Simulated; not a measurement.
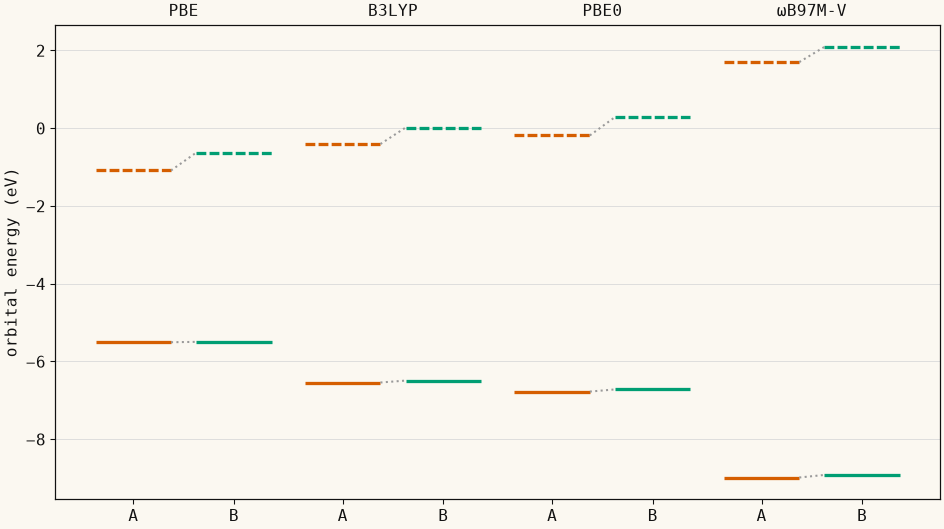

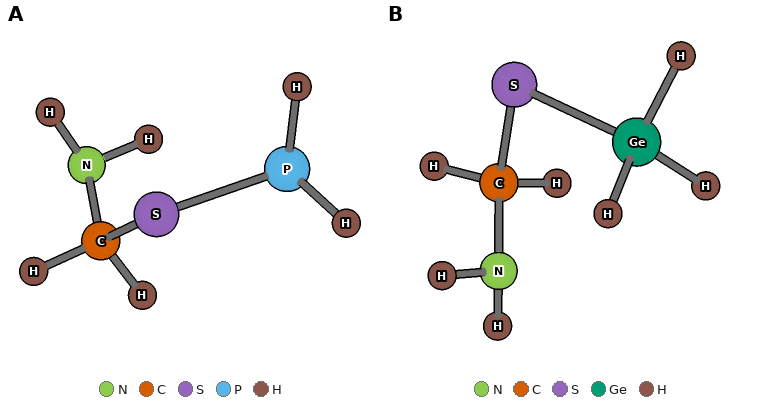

One change: A, CH₆NPS (SMILES NCSP), becomes B, CH₇GeNS (SMILES NC[S][GeH3]). PH₂ on S is replaced by GeH₃. HOMO (solid) and LUMO (dashed) computed in def2-TZVPP at PBE0-D4/def2-TZVP geometries, both minima by their frequencies, gas phase. Empty levels above zero depend strongly on the basis.

Question: What does the change do to HOMO and LUMO?

Answer: PBE: the HOMO hardly moves, the LUMO rises by 0.46 eV, and the separation goes from 4.42 to 4.87 eV. B3LYP: the HOMO rises by 0.05 eV, the LUMO rises by 0.42 eV, and the separation goes from 6.13 to 6.51 eV. PBE0: the HOMO rises by 0.06 eV, the LUMO rises by 0.47 eV, and the separation goes from 6.59 to 7.01 eV. ωB97M-V: the HOMO rises by 0.07 eV, the LUMO rises by 0.39 eV, and the separation goes from 10.69 to 11.01 eV.

Question: Do the functionals agree on the effect?

Answer: They agree on the direction for both levels; the HOMO shift lies between 0.01 and 0.07 eV and the LUMO shift between 0.39 and 0.47 eV, while the separations themselves differ by up to 6.3 eV between functionals.

Note: one conformer of each flexible molecule.
